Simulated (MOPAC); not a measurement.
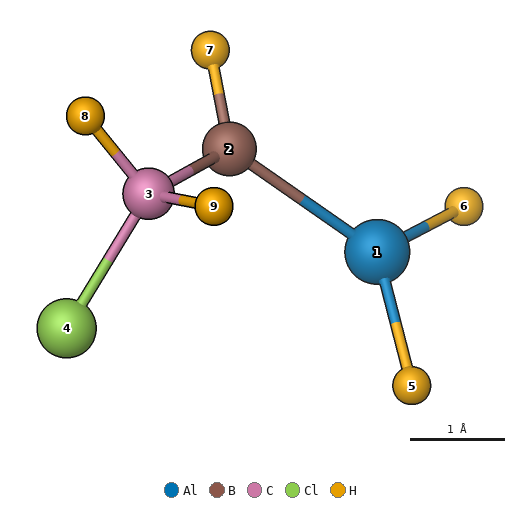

Fig. 1: The structure (ball-and-stick view, seen at a tilt; atoms are numbered from 1 in the order of the input). Sticks mark near contacts. Bond lengths as drawn: Al–B 2.02 Å, Al–H 1.62 to 1.66 Å, B–C 1.58 Å, B–H 1.18 Å, C–Cl 1.71 Å and C–H 1.12 to 1.13 Å.

**Energy and gradient calculation of CH₅AlBCl**

CH₅AlBCl, computed with AM1, closed shell (MOPAC 23.2.5).

The geometry: force field.

### The program's output
```
MOPAC v23.2.5
AM1 CALCULATION RESULTS

 *  AM1        - The AM1 Hamiltonian to be used
 *  1SCF       - DO 1 SCF AND THEN STOP
 *  THREADS=1  - MULTI-THREADING NOT USED
 *  AUX        - OUTPUT AUXILIARY INFORMATION
 *  GRADIENTS  - ALL GRADIENTS TO BE PRINTED
 *  DISP       - PRINT DISPERSION AND HYDROGEN BOND ENERGIES
 *  BONDS      - FINAL BOND-ORDER MATRIX TO BE PRINTED
AM1 DISP GRADIENTS BONDS 1SCF AUX(PRECISION=6) THREADS=1
 gradient of CH5AlBCl

   ATOM   CHEMICAL          X               Y               Z
  NUMBER   SYMBOL      (ANGSTROMS)     (ANGSTROMS)     (ANGSTROMS)

     1      Al         -0.51460000  *   1.64930000  *  -0.21570000  *
     2       B         -0.17500000  *  -0.11160000  *   0.71140000  *
     3       C          0.56240000  *  -1.27550000  *  -0.05740000  *
     4      Cl         -0.34740000  *  -1.91710000  *  -1.35480000  *
     5       H         -0.14660000  *   1.89100000  *  -1.77370000  *
     6       H         -1.28220000  *   2.88940000  *   0.57270000  *
     7       H         -0.41930000  *  -0.22740000  *   1.85880000  *
     8       H          0.86390000  *  -2.07390000  *   0.66780000  *
     9       H          1.54730000  *  -0.87050000  *  -0.42620000  *

          CARTESIAN COORDINATES

    NO.       ATOM           X           Y           Z

     1        Al         -0.5146      1.6493     -0.2157
     2         B         -0.1750     -0.1116      0.7114
     3         C          0.5624     -1.2755     -0.0574
     4        Cl         -0.3474     -1.9171     -1.3548
     5         H         -0.1466      1.8910     -1.7737
     6         H         -1.2822      2.8894      0.5727
     7         H         -0.4193     -0.2274      1.8588
     8         H          0.8639     -2.0739      0.6678
     9         H          1.5473     -0.8705     -0.4262

           Empirical Formula: C H5 Al B Cl  =     9 atoms

      MOLECULAR POINT GROUP   :   C1

      RHF CALCULATION, NO. OF DOUBLY OCCUPIED LEVELS = 11

 -------------------------------------------------------------------------------
 AM1 DISP GRADIENTS BONDS 1SCF AUX(PRECISION=6) THREADS=1
 gradient of CH5AlBCl

     1SCF WAS SPECIFIED, SO BFGS WAS NOT USED
     SCF FIELD WAS ACHIEVED

                              AM1 CALCULATION

          FINAL HEAT OF FORMATION =         39.64569 KCAL/MOL =     165.87758 KJ/MOL

          TOTAL ENERGY            =     -15858.99614 KCAL/MOL = ELECTRONIC ENERGY + CORE-CORE REPULSION
          ENERGY OF ATOMS         =      15898.64183 KCAL/MOL
                              SUM =         39.64569 KCAL/MOL
          DISPERSION ENERGY       =          0.00000 KCAL/MOL
                              SUM =         39.64569 KCAL/MOL = FINAL HEAT OF FORMATION

          TOTAL ENERGY            =       -687.71116 EV
          ELECTRONIC ENERGY       =      -1744.77185 EV
          CORE-CORE REPULSION     =       1057.06069 EV
          COSMO AREA              =        132.41 SQUARE ANGSTROMS
          COSMO VOLUME            =        124.95 CUBIC ANGSTROMS

          GRADIENT NORM           =        106.78694          =       35.59565 PER ATOM
          IONIZATION POTENTIAL    =          9.691494 EV
          HOMO LUMO ENERGIES (EV) =         -9.691 -1.695
          NO. OF FILLED LEVELS    =         11
          MOLECULAR WEIGHT        =         90.2950         POINT GROUP:  C1

          MOLECULAR DIMENSIONS (Angstroms)

            Atom       Atom       Distance
            H     8    H     6     5.40825
            H     7    H     5     3.76137
            H     9   Cl     4     2.33222

          SCF CALCULATIONS        =          1

          WALL-CLOCK TIME         =      0.008 SECONDS
          COMPUTATION TIME        =      0.013 SECONDS

          LARGEST ATOMIC GRADIENTS

          Atom     Label                     Cartesian Gradients           Cartesian Coordinates       |Gradient|
                                           X          Y          Z        X          Y          Z

             6       H                 -28.191     44.085     27.388   -1.28220    2.88940    0.57270     59.062
             5       H                   9.875      6.803    -48.827   -0.14660    1.89100   -1.77370     50.278
             2       B                 -14.084    -15.992     43.845   -0.17500   -0.11160    0.71140     48.749
             3       C                 -13.639    -22.888    -33.862    0.56240   -1.27550   -0.05740     43.088
             1      Al                  15.178    -18.888      7.646   -0.51460    1.64930   -0.21570     25.408
             9       H                  10.651     -3.391      2.758    1.54730   -0.87050   -0.42620     11.513
             7       H                   1.996      5.764     -9.574   -0.41930   -0.22740    1.85880     11.352
             8       H                  10.603      1.681      3.130    0.86390   -2.07390    0.66780     11.182
             4      Cl                   7.613      2.825      7.496   -0.34740   -1.91710   -1.35480     11.052

       FINAL  POINT  AND  DERIVATIVES

   PARAMETER     ATOM    TYPE            VALUE        GRADIENT
      1          1 Al    CARTESIAN X    -0.514600     15.177727  KCAL/ANGSTROM
      2          1 Al    CARTESIAN Y     1.649300    -18.887556  KCAL/ANGSTROM
      3          1 Al    CARTESIAN Z    -0.215700      7.645766  KCAL/ANGSTROM
      4          2  B    CARTESIAN X    -0.175000    -14.084457  KCAL/ANGSTROM
      5          2  B    CARTESIAN Y    -0.111600    -15.991802  KCAL/ANGSTROM
      6          2  B    CARTESIAN Z     0.711400     43.844855  KCAL/ANGSTROM
      7          3  C    CARTESIAN X     0.562400    -13.639060  KCAL/ANGSTROM
      8          3  C    CARTESIAN Y    -1.275500    -22.887787  KCAL/ANGSTROM
      9          3  C    CARTESIAN Z    -0.057400    -33.862412  KCAL/ANGSTROM
     10          4 Cl    CARTESIAN X    -0.347400      7.613089  KCAL/ANGSTROM
     11          4 Cl    CARTESIAN Y    -1.917100      2.825058  KCAL/ANGSTROM
     12          4 Cl    CARTESIAN Z    -1.354800      7.496389  KCAL/ANGSTROM
     13          5  H    CARTESIAN X    -0.146600      9.874783  KCAL/ANGSTROM
     14          5  H    CARTESIAN Y     1.891000      6.803499  KCAL/ANGSTROM
     15          5  H    CARTESIAN Z    -1.773700    -48.827280  KCAL/ANGSTROM
     16          6  H    CARTESIAN X    -1.282200    -28.191437  KCAL/ANGSTROM
     17          6  H    CARTESIAN Y     2.889400     44.085018  KCAL/ANGSTROM
     18          6  H    CARTESIAN Z     0.572700     27.388419  KCAL/ANGSTROM
     19          7  H    CARTESIAN X    -0.419300      1.995903  KCAL/ANGSTROM
     20          7  H    CARTESIAN Y    -0.227400      5.763964  KCAL/ANGSTROM
     21          7  H    CARTESIAN Z     1.858800     -9.574318  KCAL/ANGSTROM
     22          8  H    CARTESIAN X     0.863900     10.602674  KCAL/ANGSTROM
     23          8  H    CARTESIAN Y    -2.073900      1.680777  KCAL/ANGSTROM
     24          8  H    CARTESIAN Z     0.667800      3.130286  KCAL/ANGSTROM
     25          9  H    CARTESIAN X     1.547300     10.650777  KCAL/ANGSTROM
     26          9  H    CARTESIAN Y    -0.870500     -3.391171  KCAL/ANGSTROM
     27          9  H    CARTESIAN Z    -0.426200      2.758294  KCAL/ANGSTROM

   ATOM   CHEMICAL          X               Y               Z
  NUMBER   SYMBOL      (ANGSTROMS)     (ANGSTROMS)     (ANGSTROMS)

     1      Al         -0.51460000  *   1.64930000  *  -0.21570000  *
     2       B         -0.17500000  *  -0.11160000  *   0.71140000  *
     3       C          0.56240000  *  -1.27550000  *  -0.05740000  *
     4      Cl         -0.34740000  *  -1.91710000  *  -1.35480000  *
     5       H         -0.14660000  *   1.89100000  *  -1.77370000  *
     6       H         -1.28220000  *   2.88940000  *   0.57270000  *
     7       H         -0.41930000  *  -0.22740000  *   1.85880000  *
     8       H          0.86390000  *  -2.07390000  *   0.66780000  *
     9       H          1.54730000  *  -0.87050000  *  -0.42620000  *

                             CARTESIAN COORDINATES

   1   Al       -0.514600000     1.649300000    -0.215700000
   2    B       -0.175000000    -0.111600000     0.711400000
   3    C        0.562400000    -1.275500000    -0.057400000
   4   Cl       -0.347400000    -1.917100000    -1.354800000
   5    H       -0.146600000     1.891000000    -1.773700000
   6    H       -1.282200000     2.889400000     0.572700000
   7    H       -0.419300000    -0.227400000     1.858800000
   8    H        0.863900000    -2.073900000     0.667800000
   9    H        1.547300000    -0.870500000    -0.426200000

           Empirical Formula: C H5 Al B Cl  =     9 atoms

      MOLECULAR POINT GROUP   :   C1

                  EIGENVALUES
 -37.56830 -29.58426 -19.88183 -15.51302 -15.25602 -13.86608 -13.32641 -11.39614
 -11.06575 -10.55976  -9.69149  -1.69470   0.68410   1.01638   1.97279   2.22197
   2.31410   3.61575   4.10298   4.65382   5.48845

              NET ATOMIC CHARGES AND DIPOLE CONTRIBUTIONS

  ATOM NO.   TYPE          CHARGE      No. of ELECS.   s-Pop       p-Pop
    1         Al           0.054489        2.9455     1.22583     1.71968
    2          B           0.277827        2.7222     1.29927     1.42291
    3          C          -0.297904        4.2979     1.26636     3.03155
    4         Cl          -0.065536        7.0655     1.98222     5.08331
    5          H          -0.049195        1.0492     1.04920
    6          H          -0.050433        1.0504     1.05043
    7          H          -0.074921        1.0749     1.07492
    8          H           0.098941        0.9011     0.90106
    9          H           0.106734        0.8933     0.89327
 DIPOLE           X         Y         Z       TOTAL
 POINT-CHG.     0.636     0.215     1.112     1.299
 HYBRID         0.310    -0.153    -0.198     0.398
 SUM            0.947     0.061     0.914     1.317

          ATOMIC ORBITAL ELECTRON POPULATIONS

     Atom    s        px        py        pz
    1 Al   1.22583   0.17408   0.76650   0.77911
    2  B   1.29927   0.15504   0.59317   0.67469
    3  C   1.26636   1.01596   1.05932   0.95626
    4 Cl   1.98222   1.74667   1.85422   1.48242
    5  H   1.04920
    6  H   1.05043
    7  H   1.07492
    8  H   0.90106
    9  H   0.89327

          BONDING CONTRIBUTION OF EACH M.O.

  0.2519  1.4943  1.5947  1.7973  1.6919  1.4958  1.4681  0.6117  1.1700  1.8837
  2.1320 -0.0443 -2.3018 -0.8250 -1.8833 -1.3998 -1.8712 -1.8885 -1.8583 -1.8013
 -1.7176

            (VALENCIES)   BOND ORDERS

     1 Al     (2.913)     5  H 0.965     6  H 0.965     2  B 0.875     7  H 0.050     3  C 0.039     8  H 0.011

     2  B     (2.784)     3  C 0.925     7  H 0.902     1 Al 0.875     4 Cl 0.033     9  H 0.021     6  H 0.012
                          5  H 0.012

     3  C     (3.880)     4 Cl 0.977     8  H 0.960     9  H 0.949     2  B 0.925     1 Al 0.039     7  H 0.022

     4 Cl     (1.045)     3  C 0.977     2  B 0.033     8  H 0.012

     5  H     (0.998)     1 Al 0.965     2  B 0.012     6  H 0.011

     6  H     (0.997)     1 Al 0.965     2  B 0.012     5  H 0.011

     7  H     (0.994)     2  B 0.902     1 Al 0.050     3  C 0.022

     8  H     (0.990)     3  C 0.960     4 Cl 0.012     1 Al 0.011

     9  H     (0.989)     3  C 0.949     2  B 0.021

 *                    *
 * JOB ENDED NORMALLY *
 *                    *

 TOTAL JOB TIME:             0.01 SECONDS

 == MOPAC DONE ==
```

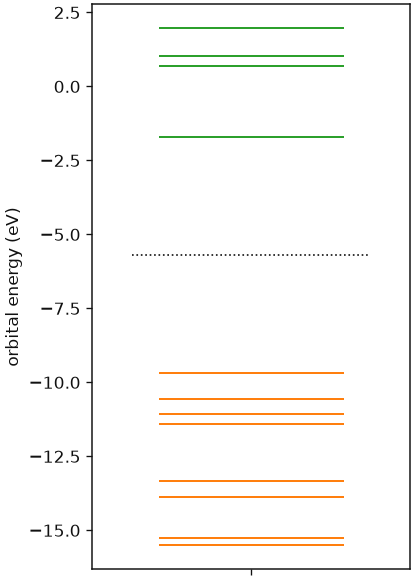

Fig. 2: Orbital energies near the frontier; the dotted line parts filled from empty levels, and levels within 0.02 eV of each other stand side by side. Highest filled −9.69 eV, lowest empty −1.69 eV, 8.00 eV apart.

This output came from the following input.

### Input (calc.mop)
```
AM1 DISP GRADIENTS BONDS 1SCF AUX(PRECISION=6) THREADS=1
gradient of CH5AlBCl

Al -0.514600 1 1.649300 1 -0.215700 1
B -0.175000 1 -0.111600 1 0.711400 1
C 0.562400 1 -1.275500 1 -0.057400 1
Cl -0.347400 1 -1.917100 1 -1.354800 1
H -0.146600 1 1.891000 1 -1.773700 1
H -1.282200 1 2.889400 1 0.572700 1
H -0.419300 1 -0.227400 1 1.858800 1
H 0.863900 1 -2.073900 1 0.667800 1
H 1.547300 1 -0.870500 1 -0.426200 1
```

Command:
```bash
mopac calc.mop
```

### Summary

```csv
quantity,value
outcome,converged
total energy,−25.272919 hartree
dispersion energy,0.000000 hartree
heat of formation,39.65 kcal/mol
basis functions,21
largest force,2.561 eV/Å
HOMO,−9.69 eV
LUMO,−1.70 eV
dipole moment,1.32 D
hardware,"1 thread of Arm Neoverse N1, 98 GiB of memory available, shared host"
peak memory,0.071 GiB
```

### Notes

MOPAC's energies along a path are heats of formation.
